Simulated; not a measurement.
Run report: RbGdO2, geometry relaxation (part 1 of 3)

The run: geometry relaxation of RbGdO2 (16 atoms in the cell). Method and program: DFT PBE+U, scalar-relativistic, plane waves, PAW, Ueff = 6 eV on Gd f, spin-polarised.

The structure was built on a prototype by a generator; it need not be a known phase. It belongs to a series of runs on one base structure; here: the perfect supercell shaken and relaxed. Figures and captions count atoms from 1; the log counts them from 0 in places.

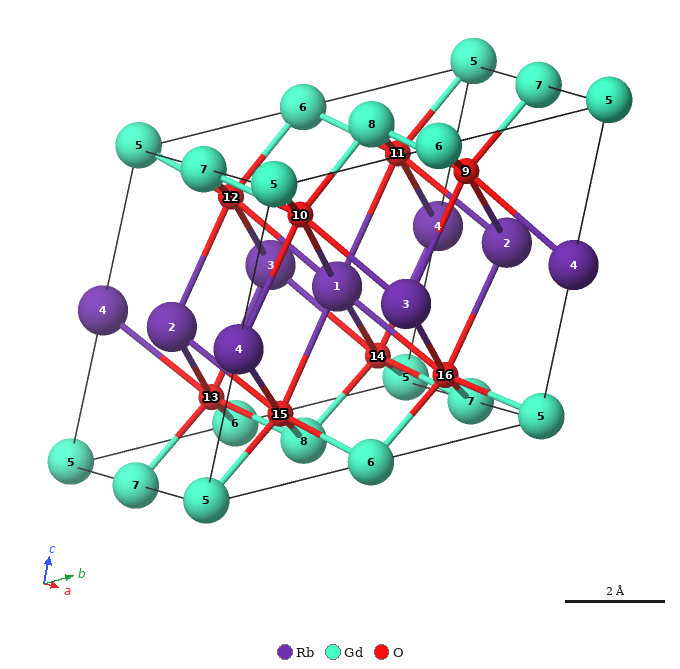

Fig. 1: The input geometry (ball-and-stick view of the cell of the calculation, seen slightly off an axis; atoms are numbered from 1 in the order of the input). An atom can appear more than once, as a periodic image.

Input
```yaml
crystal:
  lattice:
    - [3.5755126094, 6.1929695027, -1.6e-09]
    - [-3.5755126094, 6.1929695027, -1.6e-09]
    - [0.0, 4.1286463368, 6.5813858196]
  atoms:
    - { symbol: Rb, position: [0.5072276475, 0.4938028495, 0.496448832] }
    - { symbol: Rb, position: [0.5002096074, 1.0028430584, 0.4985698565] }
    - { symbol: Rb, position: [0.9987304359, 0.5000314626, 0.5002177839] }
    - { symbol: Rb, position: [-0.0003334743, 0.0017422287, 0.4896170126] }
    - { symbol: Gd, position: [-0.0061742213, 0.0050613804, 0.0101713707], spin: 7.57 }
    - { symbol: Gd, position: [-0.0083203856, 0.4993586962, -0.0008639838], spin: 7.57 }
    - { symbol: Gd, position: [0.5047436118, -0.0057054434, 6.77738e-05], spin: 7.57 }
    - { symbol: Gd, position: [0.5069751491, 0.4927484581, 0.0096219535], spin: 7.57 }
    - { symbol: O, position: [0.7268067421, 0.7237538254, 0.8270183176] }
    - { symbol: O, position: [0.7315985373, 0.2273623869, 0.8220169585] }
    - { symbol: O, position: [0.2306101002, 0.7209168823, 0.8229090837] }
    - { symbol: O, position: [0.2178481315, 0.229577934, 0.8154283892] }
    - { symbol: O, position: [0.2767477197, 0.2768799329, 0.1760700612] }
    - { symbol: O, position: [0.2741426702, 0.7748816934, 0.1740967497] }
    - { symbol: O, position: [0.7640396545, 0.2841970203, 0.1815532946] }
    - { symbol: O, position: [0.7758932299, 0.7735497353, 0.1749579243] }
basis:
  ecutwfc: 420
  xc_grid: 2
kpoints:
  mp_grid: { grid: [2, 2, 2], shift: [0.0, 0.0, 0.0] }
hamiltonian:
  xc: pbe
  hubbard: { sites: [{ species: Gd, l: f, u_eff: 6.0 }] }
scf:
  occupations: { method: gaussian, width: 0.02 }
  lower_state_search: "off"
output:
  forces: true
  stress: false
  eigenvalues: true
  populations: true
  hubbard: { sites: [{ species: Gd, l: f }] }
magnetization:
  spin_polarized: true
relax:
  adjacent_minimum: "off"
  f_tol: 0.03
  max_steps: 25
```

Hardware: 8 threads of Arm Neoverse V1, 24 GiB of memory available, shared host.

Command:
```bash
dft run input.yaml --threads 8 --pin off --max-ram 14336MiB --backend cpu --events-out ev --progress --plain --runs-dir out
```

The program's output
```
Rb: projections on atomic orbitals take those of the free atom [Ar 3d10] 4s2 4p6 5s1, of charge +0.00 (hamiltonian.pseudopotentials.projection_atoms); the dataset's partial waves leave at most 2.5e-6 of an orbital's norm unspanned inside its sphere
Gd: projections on atomic orbitals take those of the free atom [Kr 4d10] 4f7 5s2 5p6 5d1 6s2, of charge +0.00 (hamiltonian.pseudopotentials.projection_atoms); the dataset's partial waves leave at most 2.5e-4 of an orbital's norm unspanned inside its sphere
O: projections on atomic orbitals take those of the free atom [He] 2s2 2p4, of charge +0.00 (hamiltonian.pseudopotentials.projection_atoms); the dataset's partial waves leave at most 1.9e-8 of an orbital's norm unspanned inside its sphere
Engine: dft, aarch64-unknown-linux-gnu
Pseudopotentials: kind: paw
Pseudopotential: Rb, paw, valence charge 9, recommended cutoff 420 eV (normal), Rb.paw
Pseudopotential: Gd, paw, valence charge 18, recommended cutoff 420 eV (normal), Gd.paw
Pseudopotential: O, paw, valence charge 6, recommended cutoff 420 eV (normal), O.paw
Functional definition: PBE
  parameter kappa = 0.804
  parameter beta = 0.06672455060314922
  exchange = pbe_x(kappa = kappa, mu = beta*pi^2/3)
  correlation = pbe_c(beta = beta)
Crystal: 16 atoms, lattice volume = 291.464 Å³
Basis set: ecut = 420 eV, 5643 PW (Γ), exchange–correlation on 96×96×108 points (8 copies of the dense FFT grid, shifted against one another)
Bands: 112, of which v1, the nominal top of the filled ones, is band 78 counted from 1 (77 counted from 0)
Symmetry: 1 space group operations
Space group: P1 (ITA 1), of the structure as read, at distance tolerance 6.6e-5 Å
Magnetic group: BNS 1.1 (UNI 1), of the structure as read, at distance tolerance 6.6e-5 Å
k-points: 8
Non-local potential: Rb, projectors of the file, l = 0: 3, l = 1: 2, l = 2: 2
Non-local potential: Gd, projectors of the file, l = 0: 3, l = 1: 2, l = 2: 2, l = 3: 3
Non-local potential: O, projectors of the file, l = 0: 2, l = 1: 2, l = 2: 1
PAW form: soft (Blöchl's): semilocal exchange-correlation on the pseudo side does not see the compensation charge
PAW one-centre angular grid: Rb, 110 points (default); XC on 64 Gauss nodes
PAW one-centre angular grid: Gd, 590 points (default); XC on 64 Gauss nodes
PAW one-centre angular grid: O, 110 points (default); XC on 64 Gauss nodes
Initial density: superposition of atomic densities (chi_scale 0.1, normalization cell, long waves kept (reshape's long-wave potential 0.15 eV rms))
Starting moments: Σ|m| = 30.28 μB on 4 of 16 sites
Initial wavefunctions: pseudopotential atomic-orbital guess
Functional: x = pbe(κ = 0.804, μ = 0.2195149727645171), c = pbe(β = 0.06672455060314922)
SCF iter   1: F=—  HF=-54946.234868 eV  |F-HF|=—  |Δ(HF+E_count)|=         —  Δρ=1.77e-1 (↑1.68e-1 ↓1.77e-1)  dr2=1.08e1  dr2_m=7.58e1  M=28.000 μB ∫|m|=29.844 μB  β_m=1.00  ethr=3.10e-3  ⟨swp⟩=6.4  Hψ=6899  notcnv=0  defer=43
preconditioner: auto → Resta (q_TF=auto, 2.458 Å⁻¹)  ε∞=4.7  [insulator: Δε(μ)=1.828 eV  Ē_g=13.329 eV  σ=0.020 eV  W_gap=1.00  n_scr=70 (ndim 8)  ℏωp=25.7 eV  f_vac=0.000  D(μ)=0.00/eV (n_scr^D=0)  ε∞_Penn≈4.7]
spin=Collinear: Resta preconditioning applied to the charge; magnetization (m = ρ↑ − ρ↓) channel mixes plain (no charge-response kernel on spin).
SCF iter   2: F=—  HF=-54933.067697 eV  |F-HF|=—  |Δ(HF+E_count)|=    1.32e1  Δρ=2.41e-2 (↑1.80e-2 ↓2.41e-2)  dr2=1.95e0  dr2_m=5.35e-1  M=28.000 μB ∫|m|=28.854 μB  β_m=1.00  ethr=3.10e-3  ⟨swp⟩=2.9  Hψ=4401  notcnv=0  defer=249
SCF iter   3: F=—  HF=-54944.990571 eV  |F-HF|=—  |Δ(HF+E_count)|=    1.19e1  Δρ=1.01e-2 (↑1.01e-2 ↓8.11e-3)  dr2=8.28e-1  dr2_m=1.35e-2  M=28.000 μB ∫|m|=28.566 μB  β_m=1.00  ethr=1.25e-3  ⟨swp⟩=2.8  Hψ=3145  notcnv=0  defer=245
SCF iter   4: F=—  HF=-54952.405123 eV  |F-HF|=—  |Δ(HF+E_count)|=    7.41e0  Δρ=3.35e-3 (↑3.35e-3 ↓2.46e-3)  dr2=7.75e-2  dr2_m=5.84e-3  M=28.000 μB ∫|m|=28.523 μB  β_m=0.30  ethr=5.30e-4  ⟨swp⟩=4.1  Hψ=4202  notcnv=0  defer=234
SCF iter   5: F=—  HF=-54955.648142 eV  |F-HF|=—  |Δ(HF+E_count)|=    3.24e0  Δρ=2.60e-3 (↑2.60e-3 ↓2.30e-3)  dr2=2.77e-2  dr2_m=6.70e-3  M=28.000 μB ∫|m|=28.516 μB  β_m=0.30  ethr=4.97e-5  ⟨swp⟩=4.1  Hψ=4108  notcnv=0  defer=232
Mixer restart at iter 5: flushing history
spin-set hold released at iteration 5 (site moments contracting): the magnetisation degrees of freedom join the quasi-Newton model from the next iteration; the mixer history was flushed
SCF iter   6: F=—  HF=-54957.158881 eV  |F-HF|=—  |Δ(HF+E_count)|=    1.51e0  Δρ=2.17e-3 (↑2.16e-3 ↓2.17e-3)  dr2=1.62e-2  dr2_m=7.08e-3  M=28.000 μB ∫|m|=28.506 μB  β_m=0.65  ethr=1.78e-5  ⟨swp⟩=3.1  Hψ=3441  notcnv=0  defer=232
SCF iter   7: F=—  HF=-54958.650311 eV  |F-HF|=—  |Δ(HF+E_count)|=    1.49e0  Δρ=1.37e-3 (↑1.37e-3 ↓5.67e-4)  dr2=2.79e-3  dr2_m=2.25e-3  M=28.000 μB ∫|m|=28.489 μB  β_m=0.66  ethr=1.04e-5  ⟨swp⟩=4.9  Hψ=4063  notcnv=0  defer=235
SCF iter   8: F=—  HF=-54958.650687 eV  |F-HF|=—  |Δ(HF+E_count)|=   3.76e-4  Δρ=4.24e-4 (↑3.00e-4 ↓4.24e-4)  dr2=6.16e-4  dr2_m=2.09e-4  M=28.000 μB ∫|m|=28.491 μB  β_m=0.68  ethr=1.79e-6  ⟨swp⟩=3.1  Hψ=3496  notcnv=0  defer=232
SCF iter   9: F=—  HF=-54958.651263 eV  |F-HF|=—  |Δ(HF+E_count)|=   5.76e-4  Δρ=2.13e-4 (↑2.13e-4 ↓1.61e-4)  dr2=2.79e-4  dr2_m=4.54e-5  M=28.000 μB ∫|m|=28.491 μB  β_m=0.77  ethr=3.95e-7  ⟨swp⟩=2.6  Hψ=3147  notcnv=0  defer=238
SCF iter  10: F=—  HF=-54958.651531 eV  |F-HF|=—  |Δ(HF+E_count)|=   2.68e-4  Δρ=1.47e-4 (↑1.47e-4 ↓1.26e-4)  dr2=1.31e-4  dr2_m=6.93e-6  M=28.000 μB ∫|m|=28.492 μB  β_m=0.64  ethr=1.79e-7  ⟨swp⟩=2.4  Hψ=2567  notcnv=0  defer=233
SCF iter  11: F=-54958.651572 eV  HF=-54958.651551 eV  |F-HF|=2.02e-5  |Δ(HF+E_count)|=   2.01e-5  Δρ=2.75e-5 (↑2.75e-5 ↓2.69e-5)  dr2=1.12e-5  dr2_m=1.01e-8  M=28.000 μB ∫|m|=28.491 μB  ethr=1.44e-8  ⟨swp⟩=13.1  Hψ=11252  notcnv=0
SCF 1 converged in 11 iterations: F = -54958.651572 eV  dr2 = 1.12e-5
  greatest PAW one-centre occupation: 0.999 electrons in one spin orbital (limit 2), on the Gd atom at site 7 (counted from 0), in its partial waves of l = 0
relax step   1: F+E_penalty+E_count = -54958.65157158 eV  Δ(F+E_penalty+E_count) = +0.000e0 eV  max|allowed force component| = 1.553e0 eV/Å  Δτ_max = 0.0000 Å  (11 SCF iters, dr2 threshold 2.25e-5 eV, accepted)
Initial density: handed on by an earlier stage of this run
Starting moments: Σ|m| = 30.28 μB on 4 of 16 sites; this step starts from the density that it was given
Initial wavefunctions: those handed on with the density
iter 1 solved again at ethr=7.57e-4 eV; its pass at ethr=3.10e-3 eV (dr2=1.18e0 eV) is discarded
SCF iter   1: F=—  HF=-54952.526137 eV  |F-HF|=—  |Δ(HF+E_count)|=         —  Δρ=8.08e-2 (↑6.96e-2 ↓8.08e-2)  dr2=1.18e0  dr2_m=1.49e1  M=28.000 μB ∫|m|=28.532 μB  β_m=0.30  ethr=7.57e-4  ⟨swp⟩=1.1  Hψ=8848  notcnv=0  defer=208
preconditioner: auto → Resta (q_TF=auto, 2.458 Å⁻¹)  ε∞=4.0  [insulator: Δε(μ)=2.609 eV  Ē_g=15.177 eV  σ=0.020 eV  W_gap=1.00  n_scr=70 (ndim 8)  ℏωp=26.5 eV  f_vac=0.033  D(μ)=0.00/eV (n_scr^D=0)  ε∞_Penn≈4.0]
spin=Collinear: Resta preconditioning applied to the charge; magnetization (m = ρ↑ − ρ↓) channel mixes plain (no charge-response kernel on spin).
SCF iter   2: F=—  HF=-54955.321660 eV  |F-HF|=—  |Δ(HF+E_count)|=    2.80e0  Δρ=5.85e-2 (↑5.01e-2 ↓5.85e-2)  dr2=2.92e-1  dr2_m=7.81e0  M=28.000 μB ∫|m|=28.519 μB  β_m=0.65  ethr=7.57e-4  ⟨swp⟩=3.1  Hψ=3392  notcnv=0  defer=208
SCF iter   3: F=—  HF=-54958.622565 eV  |F-HF|=—  |Δ(HF+E_count)|=    3.30e0  Δρ=1.15e-2 (↑1.15e-2 ↓1.06e-2)  dr2=1.18e0  dr2_m=3.28e-2  M=28.000 μB ∫|m|=28.512 μB  β_m=0.53  ethr=1.87e-4  ⟨swp⟩=3.6  Hψ=4399  notcnv=0  defer=230
SCF iter   4: F=—  HF=-54958.407130 eV  |F-HF|=—  |Δ(HF+E_count)|=   2.15e-1  Δρ=9.76e-4 (↑7.78e-4 ↓9.76e-4)  dr2=3.34e-3  dr2_m=1.03e-3  M=28.000 μB ∫|m|=28.507 μB  β_m=0.65  ethr=1.87e-4  ⟨swp⟩=4.1  Hψ=3482  notcnv=0  defer=225
SCF iter   5: F=—  HF=-54958.405795 eV  |F-HF|=—  |Δ(HF+E_count)|=   1.33e-3  Δρ=5.93e-4 (↑5.93e-4 ↓5.73e-4)  dr2=2.82e-3  dr2_m=1.60e-4  M=28.000 μB ∫|m|=28.505 μB  β_m=0.62  ethr=2.14e-6  ⟨swp⟩=2.6  Hψ=3845  notcnv=0  defer=227
SCF iter   6: F=—  HF=-54958.405147 eV  |F-HF|=—  |Δ(HF+E_count)|=   6.48e-4  Δρ=1.87e-4 (↑1.81e-4 ↓1.87e-4)  dr2=1.81e-4  dr2_m=3.68e-5  M=28.000 μB ∫|m|=28.505 μB  β_m=0.63  ethr=1.81e-6  ⟨swp⟩=2.8  Hψ=2988  notcnv=0  defer=227
SCF iter   7: F=-54958.405156 eV  HF=-54958.405157 eV  |F-HF|=1.17e-6  |Δ(HF+E_count)|=   1.03e-5  Δρ=6.08e-5 (↑6.08e-5 ↓5.89e-5)  dr2=1.50e-5  dr2_m=6.54e-6  M=28.000 μB ∫|m|=28.505 μB  ethr=6.41e-8  ⟨swp⟩=13.3  Hψ=10528  notcnv=0
SCF 2 converged in 7 iterations: F = -54958.405156 eV  dr2 = 1.50e-5
  greatest PAW one-centre occupation: 0.999 electrons in one spin orbital (limit 2), on the Gd atom at site 6 (counted from 0), in its partial waves of l = 0
relax step   2: F+E_penalty+E_count = -54958.40515593 eV  Δ(F+E_penalty+E_count) = +2.464e-1 eV  max|allowed force component| = 2.413e0 eV/Å  Δτ_max = 0.1948 Å  (7 SCF iters, dr2 threshold 1.00e-4 eV, rejected (line search))
iter 1 solved again at ethr=2.82e-4 eV; its pass at ethr=3.10e-3 eV (dr2=4.40e-1 eV) is discarded
SCF iter   1: F=—  HF=-54957.111931 eV  |F-HF|=—  |Δ(HF+E_count)|=         —  Δρ=4.81e-2 (↑4.13e-2 ↓4.81e-2)  dr2=4.42e-1  dr2_m=5.23e0  M=28.000 μB ∫|m|=28.501 μB  β_m=0.30  ethr=2.82e-4  ⟨swp⟩=1.2  Hψ=7291  notcnv=0  defer=231
preconditioner: auto → Resta (q_TF=auto, 2.458 Å⁻¹)  ε∞=4.0  [insulator: Δε(μ)=3.185 eV  Ē_g=15.205 eV  σ=0.020 eV  W_gap=1.00  n_scr=70 (ndim 8)  ℏωp=26.5 eV  f_vac=0.030  D(μ)=0.00/eV (n_scr^D=0)  ε∞_Penn≈4.0]
spin=Collinear: Resta preconditioning applied to the charge; magnetization (m = ρ↑ − ρ↓) channel mixes plain (no charge-response kernel on spin).
SCF iter   2: F=—  HF=-54957.950249 eV  |F-HF|=—  |Δ(HF+E_count)|=   8.38e-1  Δρ=3.46e-2 (↑2.97e-2 ↓3.46e-2)  dr2=1.24e-1  dr2_m=2.73e0  M=28.000 μB ∫|m|=28.498 μB  β_m=0.65  ethr=2.82e-4  ⟨swp⟩=2.8  Hψ=3182  notcnv=0  defer=231
SCF iter   3: F=—  HF=-54959.007132 eV  |F-HF|=—  |Δ(HF+E_count)|=    1.06e0  Δρ=5.98e-3 (↑5.98e-3 ↓5.58e-3)  dr2=3.11e-1  dr2_m=9.92e-3  M=28.000 μB ∫|m|=28.492 μB  β_m=0.53  ethr=7.96e-5  ⟨swp⟩=3.6  Hψ=3757  notcnv=0  defer=236
SCF iter   4: F=—  HF=-54958.948364 eV  |F-HF|=—  |Δ(HF+E_count)|=   5.88e-2  Δρ=5.49e-4 (↑4.23e-4 ↓5.49e-4)  dr2=1.01e-3  dr2_m=3.50e-4  M=28.000 μB ∫|m|=28.491 μB  β_m=0.73  ethr=7.96e-5  ⟨swp⟩=3.2  Hψ=3279  notcnv=0  defer=236
SCF iter   5: F=—  HF=-54958.947841 eV  |F-HF|=—  |Δ(HF+E_count)|=   5.23e-4  Δρ=1.45e-4 (↑1.45e-4 ↓1.13e-4)  dr2=7.24e-5  dr2_m=2.52e-5  M=28.000 μB ∫|m|=28.491 μB  β_m=0.83  ethr=6.50e-7  ⟨swp⟩=2.1  Hψ=3327  notcnv=0  defer=236
SCF iter   6: F=—  HF=-54958.947601 eV  |F-HF|=—  |Δ(HF+E_count)|=   2.39e-4  Δρ=9.50e-5 (↑9.50e-5 ↓7.71e-5)  dr2=6.37e-5  dr2_m=2.61e-6  M=28.000 μB ∫|m|=28.491 μB  β_m=0.68  ethr=4.64e-8  ⟨swp⟩=2.4  Hψ=3132  notcnv=0  defer=236
SCF iter   7: F=—  HF=-54958.947575 eV  |F-HF|=—  |Δ(HF+E_count)|=   2.65e-5  Δρ=2.58e-5 (↑2.42e-5 ↓2.58e-5)  dr2=4.55e-6  dr2_m=6.49e-7  M=28.000 μB ∫|m|=28.491 μB  β_m=0.74  ethr=4.08e-8  ⟨swp⟩=2.1  Hψ=3097  notcnv=0  defer=236
SCF iter   8: F=—  HF=-54958.947576 eV  |F-HF|=—  |Δ(HF+E_count)|=   1.04e-6  Δρ=1.52e-5 (↑1.52e-5 ↓1.37e-5)  dr2=1.80e-6  dr2_m=1.04e-7  M=28.000 μB ∫|m|=28.491 μB  β_m=0.66  ethr=2.92e-9  ⟨swp⟩=2.0  Hψ=2567  notcnv=0  defer=236
SCF iter   9: F=—  HF=-54958.947576 eV  |F-HF|=—  |Δ(HF+E_count)|=   1.24e-7  Δρ=4.32e-6 (↑4.32e-6 ↓3.58e-6)  dr2=1.36e-7  dr2_m=2.19e-8  M=28.000 μB ∫|m|=28.491 μB  β_m=0.83  ethr=1.16e-9  ⟨swp⟩=2.0  Hψ=2499  notcnv=0  defer=236
SCF iter  10: F=-54958.947576 eV  HF=-54958.947576 eV  |F-HF|=1.25e-8  |Δ(HF+E_count)|=   1.02e-7  Δρ=1.47e-6 (↑1.33e-6 ↓1.47e-6)  dr2=2.03e-8  dr2_m=3.00e-10  M=28.000 μB ∫|m|=28.491 μB  ethr=6.41e-11  ⟨swp⟩=14.2  Hψ=8884  notcnv=0
SCF 3 converged in 10 iterations: F = -54958.947576 eV  dr2 = 2.03e-8
relax step   3: F+E_penalty+E_count = -54958.94757591 eV  Δ(F+E_penalty+E_count) = -2.960e-1 eV  max|allowed force component| = 1.844e-2 eV/Å  Δτ_max = 0.0881 Å  (10 SCF iters, accepted)
```

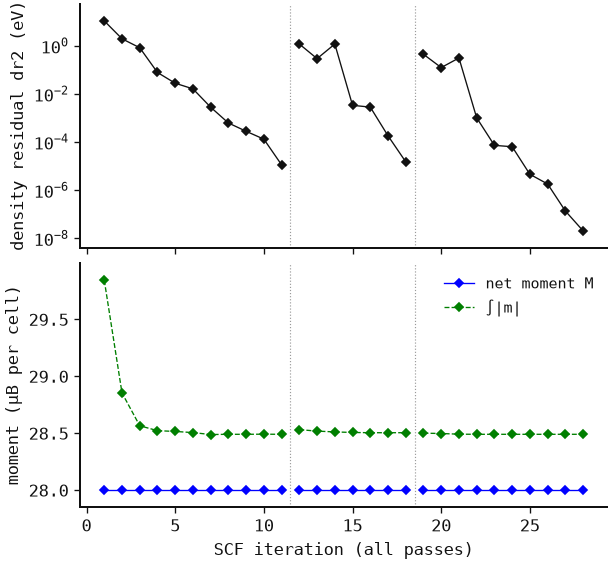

Fig. 2: Convergence of the self-consistent field: density residual dr2 and magnetic moment against the SCF iteration. The dotted lines part the SCF passes of the relaxation: geometry steps, rejected trials and re-solves on a re-selected basis. The passes take 11, 7 and 10 iterations. The net moment stays at 28.0 μB per cell.

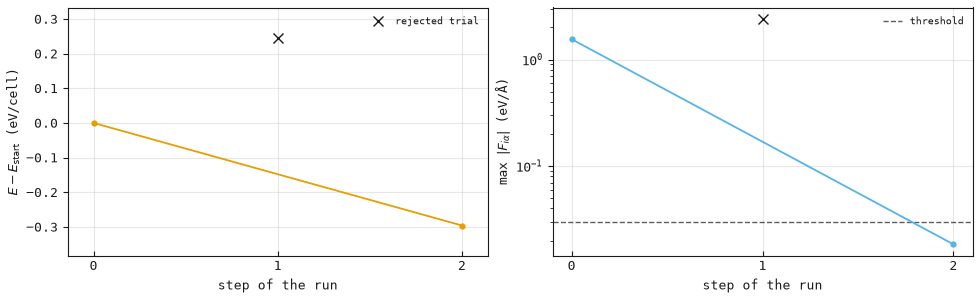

Fig. 3: Progress of the relaxation, step by step (the first geometry is step 0 here and step 1 in the log).

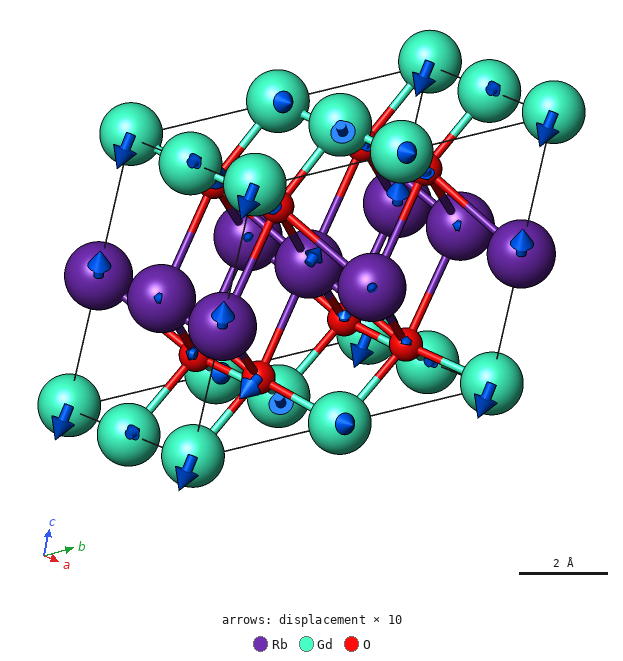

Fig. 4: The starting structure with the displacements as blue arrows, magnified 10 times (ball-and-stick view of the cell of the calculation, seen slightly off an axis). Over 2 geometry steps the energy falls by 0.296 eV per cell of the calculation. The largest force component goes from 1.6 to 0.018 eV/Å. The line search rejected the trial step at point 1 (counted from 0) and went back. The largest moves, 0.088 Å, are those of Gd5 and Gd8. Largest moves by element: Gd 0.088 Å, O 0.082 Å, Rb 0.074 Å. The cell stays as it was. Among the contacts that change: Gd8–O15 2.252 → 2.369 Å, Rb1–O15 2.845 → 2.957 Å, Gd5–O11 2.475 → 2.370 Å, Gd7–O12 2.477 → 2.374 Å. Among the angles that change: O12–Gd5–O16 174.2° → 179.9°, Gd5–O14–Gd8 102.8° → 97.7°, O10–Gd5–O14 175.5° → 179.8°. The space group (tolerance 0.01 Å) goes from P1 (No. 1) to R-3m (No. 166). (Atoms are counted from 1 in the order of the input.)

```
SCF converged after 10 iterations
Magnetization: 28.0000 μB (92.0000 up, 64.0000 down)
Absolute magnetization: 28.4906 μB (∫|ρ↑−ρ↓|, with the PAW one-centre terms)
Spin contamination: 0.0338 ħ² per cell (⟨S²⟩ above its minimum at these occupations)
Per-site moments (μB) at R_I (Å): [(0.0010471022679954503, 1.2199059921688424), (0.001047234457374711, 1.220082177778523), (0.0010482122559309325, 1.2204943120328053), (0.0010455528562549091, 1.2192729017925805), (6.877398722775401, 0.9777794731748065), (6.877780614605508, 0.9782821926755799), (6.878109490958852, 0.9787176159978777), (6.8769671460448665, 0.9772084440388611), (-0.027679026661344166, 0.9787765115015529), (-0.027695867787690058, 0.9778361077765861), (-0.027716102800682454, 0.9777794731748065), (-0.027678786700022186, 0.9785194626229895), (-0.027693998529973084, 0.9781755708583345), (-0.027699752947508344, 0.9778370954659864), (-0.02772616701671774, 0.9772084440388611), (-0.027674142655366007, 0.9786812666078331)]
Free energy (F): -54958.947576 eV
Harris-Foulkes:  -54958.947576 eV  (|F-HF|=1.25e-8)
Internal energy: -54958.947576 eV  (E = F + TS)
E sigma→0 (E₀):  -54958.947576 eV
Fermi energy:    10.184592 eV
```

Timing: the PBE+U relaxation behind this (16 atoms in its input) took 22 s of wall time on 8 threads of Arm Neoverse V1. The machine was shared, so the time is rough. The program was a development build.
